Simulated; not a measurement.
# BiB (built on the sites of a database entry of InAs): cost and accuracy of phonon frequencies, part 2 of 4

Aim: how much do the phonons of BiB (built on the sites of a database entry of InAs) hang on the functional and the potentials, and what does each cost?

DFT PBEsol, scalar-relativistic, plane waves, PAW (the session's first sound run).

So far. Step 4 (Tight relaxation): The forces vanish by symmetry and the pressure is 0.000 GPa, within the tolerances set. The cell now holds 20.30 Å³/atom.

The structure was built from a prototype and need not be the compound's stable phase.

In doubt: the program warns that the response may not be converged on this k-mesh (steps 5, 7), which bears on the force constants and all frequencies.

## 5. Phonons at this level, cutoff 420 eV, level PBEsol, PAW

Phonons at the base level, against which the other rungs are read.

The input, input.yaml:

```yaml
crystal:
  lattice:
    - [0.0, 2.7280558841, 2.7280558841]
    - [2.7280558841, 0.0, 2.7280558841]
    - [2.7280558841, 2.7280558841, 0.0]
  atoms:
    - { symbol: B, position: [0.0, 0.0, 0.0] }
    - { symbol: Bi, position: [0.25, 0.25, 0.25] }
kpoints:
  mp_grid: { grid: [12, 12, 12] }
hamiltonian:
  xc: pbesol
scf:
  occupations: { method: fixed }
output:
  eigenvalues: true
phonons:
  method: dfpt
  dielectric: true
  rigid_motions: translations
  qmesh: [2, 2, 2]
  temperatures: { t_max: 1000, t_step: 50 }
  qpath:
    path:
      - [[0.0, 0.0, 0.0], [-0.5, -0.5, 0.0], [-0.375, -0.375, 0.25]]
      - [[-0.375, 0.0, 0.375], [0.0, 0.0, 0.0], [0.0, 0.0, 0.5], [-0.5, -0.25, 0.25], [-0.5, -0.5, 0.0]]
    npoints: 10
```

Run with:

```
> dft run input.yaml --threads 8 --pin off --max-ram 14336MiB --backend cpu --events-out ev --progress --plain --runs-dir out
```

Numbers of over 12 decimals in the logs are rounded to 6 here.

The program printed:

```text
Warning: phonons: the dynamical matrix that this run interpolates holds no multipole term above the dipole-dipole one, and a site of this crystal is no centre of inversion, so its interpolated transverse optical and acoustic branches and sound speeds can stay off near Gamma, and the density of states and the thermodynamics with them. What a run solves at a wave vector of phonons.qpoints, Gamma apart, where the deck admits one, is free of this, and under fd what a larger phonons.supercell samples
[...]
Crystal: 2 atoms, lattice volume = 40.606 Å³
Basis set: ecut = 420 eV, 821 PW (Γ), exchange–correlation on 54×54×54 points (8 copies of the dense FFT grid, shifted against one another)
Bands: 13, of which v1, the nominal top of the filled ones, is band 9 counted from 1 (8 counted from 0)
Symmetry: 24 space group operations
k-points: 280 of 1728 (irreducible under 4 space group operations, time reversal used)
[...]
SCF iter   1: F=—  HF=-12393.104772 eV  |F-HF|=—  |Δ(HF+E_count)|=         —  Δρ=6.49e-3  dr2=3.00e-2  ethr=1.77e-3  ⟨swp⟩=4.1  Hψ=16639  notcnv=0  defer=443
[...]
SCF iter   7: F=-12393.096177 eV  HF=-12393.096177 eV  |F-HF|=1.27e-11  |Δ(HF+E_count)|=   1.19e-9  Δρ=4.39e-7  dr2=4.76e-11  ethr=1.00e-12  ⟨swp⟩=7.9  Hψ=26386  notcnv=0
SCF 1 converged in 7 iterations: F = -12393.096177 eV  dr2 = 4.76e-11
[...]
NSCF: frozen V_eff on 1 k-points
DFPT response loops at Γ: preconditioner auto → none (the input reference at scf.mixing.eps_inf says where Resta's filter doesn't serve); β = 0.50; Broyden in place of MSR1
── the response to a field inside a basis, on 14×14×14 k-points: an SCF that follows is theirs, and a resumed run solves both again ──
Bands: 10, of which v1, the nominal top of the filled ones, is band 9 counted from 1 (8 counted from 0)
k-points: 280
[...]
Eigensolver: Dense (280 Hₖ)
SCF iter   1: F=—  HF=-12393.095605 eV  |F-HF|=—  |Δ(HF+E_count)|=         —  Δρ=9.34e-5  dr2=9.35e-7  ethr=1.00e-1
[...]
SCF iter   3: F=-12393.095605 eV  HF=-12393.095605 eV  |F-HF|=3.47e-9  |Δ(HF+E_count)|=   2.08e-7  Δρ=7.69e-6  dr2=1.65e-8  ethr=9.72e-10
SCF 1 converged in 3 iterations: F = -12393.095605 eV  dr2 = 1.65e-8
[...]
WARN: field response: ε∞ stands inside a basis, on 14×14×14 points; the force constants stand on the 12×12×12 k-mesh, whose period is 9.18 times the interband length at k = (0.0000, 0.0000, 0.0000), direct gap 0.443 eV, under 14: take them and everything formed from them as unconverged, and compare with a denser kpoints.mp_grid
[...]
DFPT response loops at q = (0, 0, -0.5) (fractional): preconditioner auto → Resta (q_TF=auto, 2.382 Å⁻¹)  ε∞=11.6 (no band partly filled); β = 1.00, the filter's whole step (`scf.mixing.beta` (0.50) is not read by the response loops at its default; to damp them type it under 1.00, their step now; it binds the ground state too); Broyden in place of MSR1
[...]
SCF converged after 7 iterations
Free energy (F): -12393.096177 eV
[...]
Internal energy: -12393.096177 eV  (E = F + TS)
E sigma→0 (E₀):  -12393.096177 eV
Fermi energy:    10.722687 eV
[...]
--- Band table (eV; the first three rows and the last of 280) ---
  k-point 0: bands = [... 5 lower, -3.5891, 10.7227, 10.7227, 10.7227, 11.1661, 13.5172, 13.5172, 13.5172]
  k-point 1: bands = [... 5 lower, -3.4979, 9.4168, 10.5364, 10.5364, 11.7641, 13.7411, 13.7411, 13.7629]
  k-point 2: bands = [... 5 lower, -3.2285, 7.6852, 10.1318, 10.1318, 11.7574, 14.2151, 14.2151, 14.5338]
  k-point 279: bands = [... 5 lower, -0.4660, 3.1625, 6.0310, 6.4463, 14.0902, 14.5571, 15.8353, 16.7176]
--- Phonons (Γ-DFPT): 2 representative perturbations + reference, on 280 of 1728 k-points (Σ response iterations 6) ---
  k mesh reduced under 4 symmetry operations, with k and −k counted as one. Each operation leaves every solved perturbation unchanged. A smaller set is not considered because the run solves the response to a homogeneous field
  ASR residual: 2.166e-4 → 0.000e0 eV/Å²; symmetrization residual: 1.039e-6 eV/Å²
  ASR residual per site (eV/Å²): 1.25e-5 2.17e-4
  Γ frequencies (cm⁻¹): 0.00 0.00 0.00 530.12 530.12 530.12
  ε∞ (high-frequency dielectric tensor):
       17.564908     0.000000    -0.000000
        0.000000    17.564908     0.000000
       -0.000000     0.000000    17.564908
  ε⁰ (static dielectric tensor: ions relaxed, cell fixed):
       18.153146     0.000000    -0.000000
        0.000000    18.153146     0.000000
       -0.000000     0.000000    18.153146
  ε⁰ − ε∞ (ionic part):
        0.588238     0.000000    -0.000000
        0.000000     0.588238    -0.000000
       -0.000000    -0.000000     0.588238
  softest optical mode at Γ: 530.12 cm⁻¹; the repairs (sum rule, projections) moved no ω² at Γ by more than (0.69 cm⁻¹)²
  Born effective charges Z* (e; rows j = field, columns β = displacement):
    site 0:
        -1.18412   -0.00000    0.00000
         0.00000   -1.18412   -0.00000
         0.00000   -0.00000   -1.18412
    site 1:
         1.18412    0.00000   -0.00000
        -0.00000    1.18412    0.00000
        -0.00000    0.00000    1.18412
  Z* charge neutrality: 8.191e-4 e pre-enforcement
  solved inside a basis spanned on kpoints, on 14×14×14 k-points transformed towards the longest dipole: ε∞ is read to err by 5.3e-2, Z* by 1.6e-2 e (field_mesh: kpoints solves on kpoints); Z* is corrected for what the basis lacks
  optical modes at Γ without the LO–TO term, one row a degenerate level:
      ω (cm⁻¹)  modes    IR ((D/Å)²/amu)
        530.12      3             9.4418
  optical modes at Γ + LO–TO along q̂ = [1.0000, 0.0000, 0.0000]:
      ω (cm⁻¹)  modes    IR ((D/Å)²/amu)
        530.12      2             6.2945
        538.92      1             3.1473
  optical modes at Γ + LO–TO along q̂ = [0.0000, 1.0000, 0.0000]:
      ω (cm⁻¹)  modes    IR ((D/Å)²/amu)
        530.12      2             6.2945
        538.92      1             3.1473
  optical modes at Γ + LO–TO along q̂ = [0.0000, 0.0000, 1.0000]:
      ω (cm⁻¹)  modes    IR ((D/Å)²/amu)
        530.12      2             6.2945
        538.92      1             3.1473
--- Phonons (arbitrary-q DFPT): 3 irreducible q on the 2×2×2 mesh ---
  q = [0.0000, 0.0000, 0.0000] (star 1, of the zone-centre solve; hermiticity 1.96e-7, symmetrization 4.36e-14): 0.00 0.00 0.00 530.12 530.12 530.12
  q = [0.0000, 0.0000, -0.5000] (star 4, 2 solved perturbations on 476 of 1728 k-point pairs; hermiticity 1.51e-7, symmetrization 8.44e-14): 61.06 61.06 153.65 517.05 517.05 548.81
  q = [0.0000, -0.5000, -0.5000] (star 3, 4 solved perturbations in 886 linear systems a pass and spin channel, the states on 280 of 1728 k-point pairs; hermiticity 2.39e-7, symmetrization 1.32e-13): 84.17 84.17 156.97 494.72 494.72 564.97
  sum rule: each row above includes the acoustic sum rule's correction from the zone centre's row sums; it moved no ω² by more than (0.56 cm⁻¹)²
  mesh force constants: q→R imaginary residual 1.22e-17; ASR residual 2.166e-4 → 0.000e0 eV/Å²; symmetrization residual 5.329e-15 eV/Å²
  interpolated dispersion: 63 rows × 6 modes
  density of states and harmonic sums: on the 20×20×20 q-mesh, interpolated from the force constants of a 2×2×2 supercell (with the dipole–dipole term)
  largest difference from the sums on the solved wave vectors: F 7.46e-2 eV, S 1.07e-4 and C_V 3.23e-5 eV/K
  zero-point energy: 0.115248 eV/cell   skipped modes (ω ≤ 0): 3   left out of the sums: 6.25e-5 of the cell's modes: C_V's classical limit lies that fraction below 3 k_B per atom; for a crystal, a wire or a layer, F and S can be off by more, and a phonons.interpolated_qmesh denser along its periods is the remedy for the sampling
```

Wall time 29 s (8 threads of Arm Neoverse V2, shared host); peak memory 1.1 GiB; 3.4 min of CPU time.

Reading the cycles: dr2 is the Hartree energy of the density residual (eV), the measure of convergence; HF is the Harris–Foulkes estimate of the energy, which meets the free energy F at convergence.

Numbers from this step:

| Property | Result |
| --- | --- |
| sum-rule residual before enforcement | 2.17e-4 eV/Å² |
| miss of the charge sum rule | 8.19e-4 e |
| estimated error of the dielectric tensor | 0.05312 |
| estimated error of the Born charges | 0.01628 e |
| lowest frequency on the path | 0 cm⁻¹ |
| point group | -43m |
| highest frequency on the path or at a solved wavevector | 565 cm⁻¹ |
| mean frequency | 309.9 cm⁻¹ |
| Debye temperature (second moment) | 702 K |
| logarithmic mean frequency | 214.9 cm⁻¹ |
| highest optical mode at the zone centre (no LO-TO term) | 530.1 cm⁻¹ |
| lowest optical zone-centre mode | 530.1 cm⁻¹ |
| mean high-frequency dielectric constant | 17.56 |
| largest Born charge (third of the trace) | -1.184 e |
| mean static dielectric constant | 18.15 |
| top of the zone-centre spectrum with the field | 538.9 cm⁻¹ |

Without the LO-TO term. Patterns of degenerate modes are one choice out of their space. The modes at Γ (shares of kinetic energy by element, %):

```
mode  frequency (cm⁻¹)  symmetry  B %  Bi %
   1               0.0  acoustic    5    95
   2               0.0  acoustic    5    95
   3               0.0  acoustic    5    95
   4             530.1        T2   95     5
   5             530.1        T2   95     5
   6             530.1        T2   95     5
```

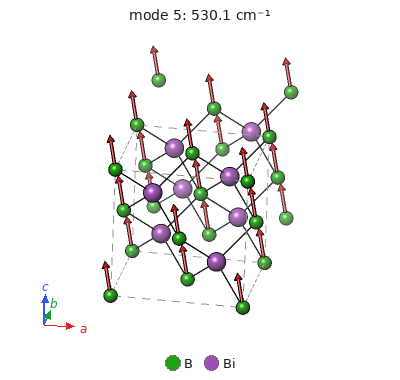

Displacement patterns of mode 5 at Γ; arrows are exaggerated. Bonds to atoms that aren't drawn are left out. 1×2×1 conventional cells are drawn. Some periodic images of atoms are drawn too.

Interpolated from a 2×2×2 q mesh, rough between the solved points, with the LO-TO term (at Γ the limit along the path; where Γ stands inside the path, tables give the limit on arrival). The phonon branches at the labelled points (cm⁻¹):

```
    point  branch 1  branch 2  branch 3  branch 4  branch 5  branch 6
        Γ         0         0         0       530       530       539
        X        84        84       157       495       495       565
        U        78       114       146       501       511       549
jump to K        78       114       146       501       511       549
        Γ         0         0         0       530       530       539
        L        61        61       154       517       517       549
        W        96       113       142       496       529       535
        X        84        84       157       495       495       565
```

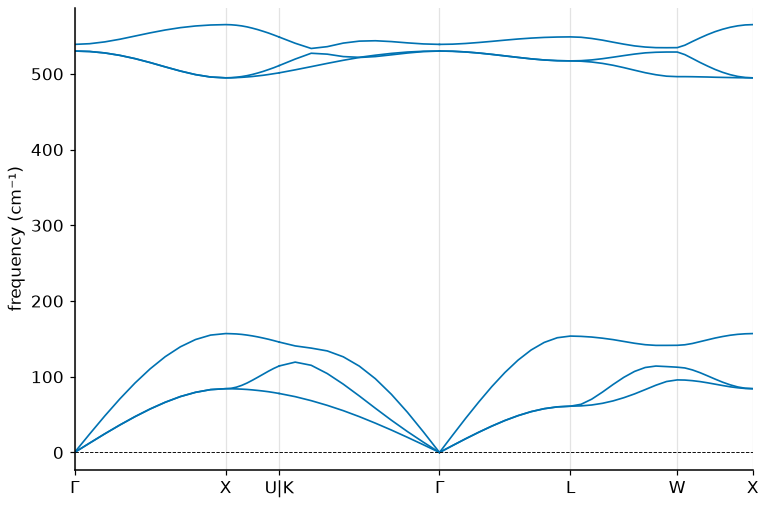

Phonon branches along the path.

Optical modes at the zone centre, without and with the macroscopic field of the longitudinal modes; each column is sorted by frequency, so a row need not hold one and the same mode. Modes with and without the field, by row:

| rank among optical modes | no field (cm⁻¹) | q along (1, 0, 0) (cm⁻¹) |
| --- | --- | --- |
| 1 | 530.1 | 530.1 |
| 2 | 530.1 | 530.1 |
| 3 | 530.1 | 538.9 |

High-frequency dielectric tensor:

```
17.56  0.00  0.00
 0.00 17.56  0.00
 0.00  0.00 17.56
```

Born charge (rows field, columns displacement) (e), principal values of the symmetric part by kind of site:

```csv
atom,atoms with these values,low,middle,high,mean
B1,1,-1.18,-1.18,-1.18,-1.18
Bi2,1,1.18,1.18,1.18,1.18
```

In full for Bi2:

```
1.18 0.00 0.00
0.00 1.18 0.00
0.00 0.00 1.18
```

Transverse modes. Infrared lines, with heights relative to the strongest:

```
position (cm⁻¹)  label  relative intensity
            530     T2                 100
```

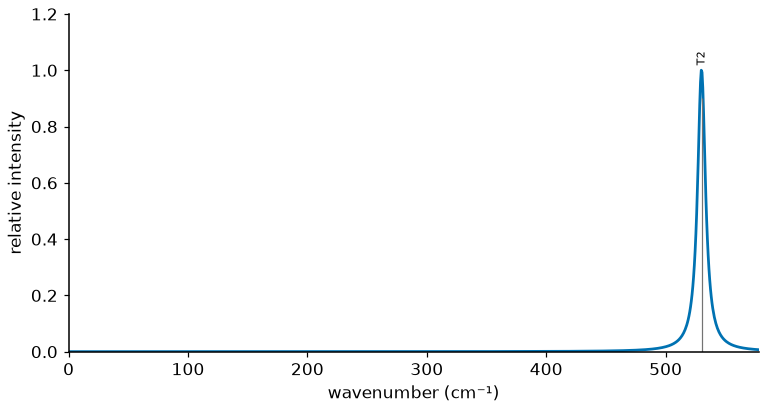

The infrared spectrum, broadened with Lorentzians of width 8 cm⁻¹; bars mark the lines.

Acoustic zeros apart, the lowest mode solved is real, 61.1 cm⁻¹.

The log warns of the k mesh: “the force constants stand on the 12×12×12 k-mesh, whose period is 9.18 times the interband length at k = (0.0000, 0.0000, 0.0000), direct gap 0.443 eV, under 14: take them and everything formed from them as unconverged”.

## 6. Relaxation at the next level, cutoff 420 eV, level LDA, PAW

LDA is the simplest rung. It overbinds, so a smaller cell is to be expected. The cell is relaxed at this level first, starting from the base cell; the level goes from PBEsol, PAW to LDA, PAW.

This step: DFT LDA, scalar-relativistic, plane waves, PAW.

input.yaml, the sections that differ from step 5:

```yaml
hamiltonian:
  xc: lda
output:
  forces: true
  stress: true
  eigenvalues: true
relax:
  adjacent_minimum: "off"
  f_tol: 0.001
  max_steps: 60
  cell: { stress_tol: 0.01 }
# crystal, kpoints, scf: as in step 5
# phonons: removed
```

The program printed:

```text
[...]
Crystal: 2 atoms, lattice volume = 40.606 Å³
Basis set: ecut = 420 eV, 821 PW (Γ)
Bands: 13, of which v1, the nominal top of the filled ones, is band 9 counted from 1 (8 counted from 0)
Symmetry: 24 space group operations
[...]
k-points: 72 of 1728 (time reversal used)
[...]
k-point 71: bands = [... 5 lower, -0.3911, 3.3666, 6.1205, 6.5556, 14.3390, 14.7732, 16.1774, 16.9920]
--- Relaxed structure (4 steps of the walk, 4 accepted, 1 SCFs on fresh bases) ---
[...]
cell:  # Å, volume = 39.6157 Å³
    - [0, 2.705697, 2.705697]
    - [2.705697, 0, 2.705697]
    - [2.705697, 2.705697, 0]
  atoms:
    - { symbol: B, position: [0, 0, 0] }
    - { symbol: Bi, position: [0.25, 0.25, 0.25] }
[key lines of the parts left out:]
SCF converged after 6 iterations
Free energy (F): -12234.033262 eV
Fermi energy:    10.928826 eV
P = ⅓ Tr σ = -0.0092 GPa (-0.092 kbar)
```

It took 3 s on 8 threads; peak memory 0.4 GiB.

The steps of the relaxation:

```csv
step,energy less that of the first step (eV),largest force component (eV/Å),pressure (GPa),volume (Å³)
1,0.0000,0.0000,-2.03,40.61
2,-0.0057,0.0000,1.03,39.16
3,-0.0069,0.0000,-0.04,39.64
4,-0.0069,0.0000,0.00,39.62
5*,-0.0065,0.0000,-0.01,39.62
```

Relaxation steps marked * repeat the geometry before them on a plane-wave basis chosen anew for their cell, so energy and pressure can jump there.

The run keeps the 24 symmetry operations that it works with, so distortions that break them were not tested.

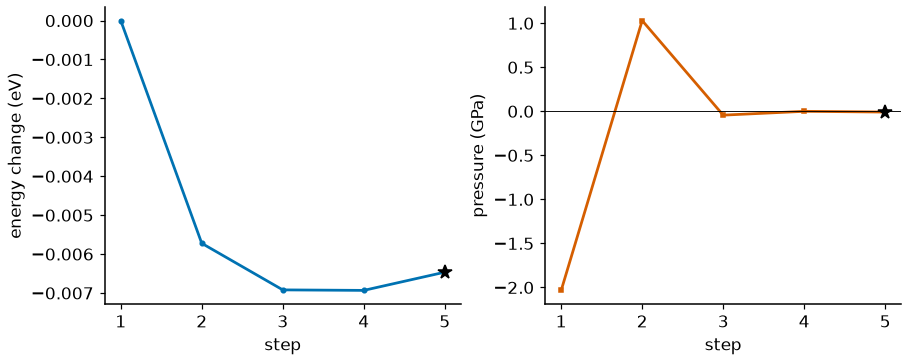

Energy and pressure along the relaxation. Stars mark steps on a basis chosen anew.

```csv
"conventional cell, symmetrised",before,after,change
a (Å),5.456,5.411,-0.8 %
b (Å),5.456,5.411,-0.8 %
c (Å),5.456,5.411,-0.8 %
volume (Å³/atom),20.30,19.81,-2.4 %
```

Final coordinates:

```xyz
2
Lattice="0.0000 2.7057 2.7057 2.7057 0.0000 2.7057 2.7057 2.7057 0.0000" Properties=species:S:1:pos:R:3 pbc="T T T"
B     0.0000    0.0000    0.0000
Bi    1.3528    1.3528    1.3528
```

This step gave:

```yaml
pressure: -0.009234 GPa
gap_on_the_k_mesh: 0.5829 eV
volume_per_atom: 19.81 Å³
direct_gap_on_mesh: 0.6606 eV
```

The volume is 19.81 Å³/atom, -2.4 % against the base level.

The cell shrank by 2.4 % in volume.

## 7. Phonons at this level, cutoff 420 eV, level LDA, PAW

Phonons at this level's own cell.

The input, input.yaml:

```yaml
crystal:
  lattice:
    - [0.0, 2.7056967715, 2.7056967715]
    - [2.7056967715, 0.0, 2.7056967715]
    - [2.7056967715, 2.7056967715, 0.0]
  atoms:
    - { symbol: B, position: [0.0, 0.0, 0.0] }
    - { symbol: Bi, position: [0.25, 0.25, 0.25] }
kpoints:
  mp_grid: { grid: [12, 12, 12] }
hamiltonian:
  xc: lda
scf:
  occupations: { method: fixed }
output:
  eigenvalues: true
phonons:
  method: dfpt
  dielectric: true
  rigid_motions: translations
  qmesh: [2, 2, 2]
  temperatures: { t_max: 1000, t_step: 50 }
  qpath:
    path:
      - [[0.0, 0.0, 0.0], [-0.5, -0.5, 0.0], [-0.375, -0.375, 0.25]]
      - [[-0.375, 0.0, 0.375], [0.0, 0.0, 0.0], [0.0, 0.0, 0.5], [-0.5, -0.25, 0.25], [-0.5, -0.5, 0.0]]
    npoints: 10
```

The program printed:

```text
[...]
Crystal: 2 atoms, lattice volume = 39.616 Å³
Basis set: ecut = 420 eV, 749 PW (Γ), exchange–correlation on 54×54×54 points (8 copies of the dense FFT grid, shifted against one another)
Bands: 13, of which v1, the nominal top of the filled ones, is band 9 counted from 1 (8 counted from 0)
Symmetry: 24 space group operations
[...]
optical modes at Γ + LO–TO along q̂ = [0.0000, 1.0000, 0.0000]:
      ω (cm⁻¹)  modes    IR ((D/Å)²/amu)
        538.82      2             6.8657
        549.34      1             3.4328
  optical modes at Γ + LO–TO along q̂ = [0.0000, 0.0000, 1.0000]:
      ω (cm⁻¹)  modes    IR ((D/Å)²/amu)
        538.82      2             6.8657
        549.34      1             3.4328
--- Phonons (arbitrary-q DFPT): 3 irreducible q on the 2×2×2 mesh ---
[...]
interpolated dispersion: 63 rows × 6 modes
[...]
[key lines of the parts left out:]
SCF converged after 7 iterations
Free energy (F): -12234.033262 eV
Fermi energy:    10.928827 eV
```

Elapsed: 29 s, on 8 threads; peak memory 1.1 GiB; 3.3 min of CPU time.

The highest optical mode at the zone centre (no LO-TO term) is 538.8 cm⁻¹, +8.7 cm⁻¹ against the base run, at a volume -2.4 % from the base. Acoustic zeros apart, the lowest mode solved is real, 62.5 cm⁻¹.

The log warns of the k mesh: “the force constants stand on the 12×12×12 k-mesh, whose period is 9.72 times the interband length at k = (0.0000, 0.0000, 0.0000), direct gap 0.661 eV, under 14: take them and everything formed from them as unconverged”.

## 8. Relaxation at the next level, cutoff 420 eV, level PBE, PAW

PBE is the common GGA; it tends to give cells a little large. The cell is relaxed at this level first, starting from the base cell; the level goes from PBEsol, PAW to PBE, PAW.

This step: DFT PBE, scalar-relativistic, plane waves, PAW.

The input, input.yaml:

```yaml
crystal:
  lattice:
    - [0.0, 2.7280558841, 2.7280558841]
    - [2.7280558841, 0.0, 2.7280558841]
    - [2.7280558841, 2.7280558841, 0.0]
  atoms:
    - { symbol: B, position: [0.0, 0.0, 0.0] }
    - { symbol: Bi, position: [0.25, 0.25, 0.25] }
kpoints:
  mp_grid: { grid: [12, 12, 12] }
hamiltonian:
  xc: pbe
scf:
  occupations: { method: fixed }
output:
  forces: true
  stress: true
  eigenvalues: true
relax:
  adjacent_minimum: "off"
  f_tol: 0.001
  max_steps: 60
  cell: { stress_tol: 0.01 }
```

The program printed:

```text
[...]
Crystal: 2 atoms, lattice volume = 40.606 Å³
Basis set: ecut = 420 eV, 821 PW (Γ), exchange–correlation on 54×54×54 points (8 copies of the dense FFT grid, shifted against one another)
Bands: 13, of which v1, the nominal top of the filled ones, is band 9 counted from 1 (8 counted from 0)
Symmetry: 24 space group operations
[...]
k-points: 72 of 1728 (time reversal used)
[...]
k-point 71: bands = [... 5 lower, -0.7440, 2.8510, 5.8416, 6.2308, 13.5512, 14.1708, 15.2612, 16.3587]
--- Relaxed structure (4 steps of the walk, 4 accepted, 1 SCFs on fresh bases) ---
[...]
cell:  # Å, volume = 42.1065 Å³
    - [0, 2.761255, 2.761255]
    - [2.761255, 0, 2.761255]
    - [2.761255, 2.761255, 0]
  atoms:
    - { symbol: B, position: [0, 0, 0] }
    - { symbol: Bi, position: [0.25, 0.25, 0.25] }
[key lines of the parts left out:]
SCF converged after 7 iterations
Free energy (F): -12550.878480 eV
Fermi energy:    10.283198 eV
P = ⅓ Tr σ = 0.0080 GPa (0.080 kbar)
```

Wall time 3.1 s (8 threads); peak memory 0.41 GiB; 21 s of CPU time.

The steps of the relaxation:

```csv
step,energy less that of the first step (eV),largest force component (eV/Å),pressure (GPa),volume (Å³)
1,0.0000,0.0000,2.89,40.61
2,-0.0100,0.0000,-1.03,42.72
3,-0.0123,0.0000,-0.07,42.14
4,-0.0123,0.0000,0.00,42.11
5*,-0.0131,0.0000,0.01,42.11
```

Relaxation steps marked * repeat the geometry before them on a plane-wave basis chosen anew for their cell, so energy and pressure can jump there.

Forces are held to the 24 operations that the run works with; a distortion that breaks them can't arise in this run.

```
conventional cell, symmetrised  before  after  change
                         a (Å)   5.456  5.523  +1.2 %
                         b (Å)   5.456  5.523  +1.2 %
                         c (Å)   5.456  5.523  +1.2 %
              volume (Å³/atom)   20.30  21.05  +3.7 %
```

Final coordinates:

```
B Bi
1.0
     0.00000    2.76125    2.76125
     2.76125    0.00000    2.76125
     2.76125    2.76125    0.00000
B Bi
1 1
Cartesian
  0.0000 0.0000 0.0000
  1.3806 1.3806 1.3806
```

The volume is 21.05 Å³/atom, +3.7 % against the base level.

[end of part 2 of 4]

[Logs are printed without paths, hosts, clocks, repeated set-up lines and the standing remarks that a program may print on its own settings, such as how far it seeks lower states.]

[Hosts, paths, dates, database ids (printed as entryN), source tags and the programs' standing remarks are cut or masked in the printed files.]
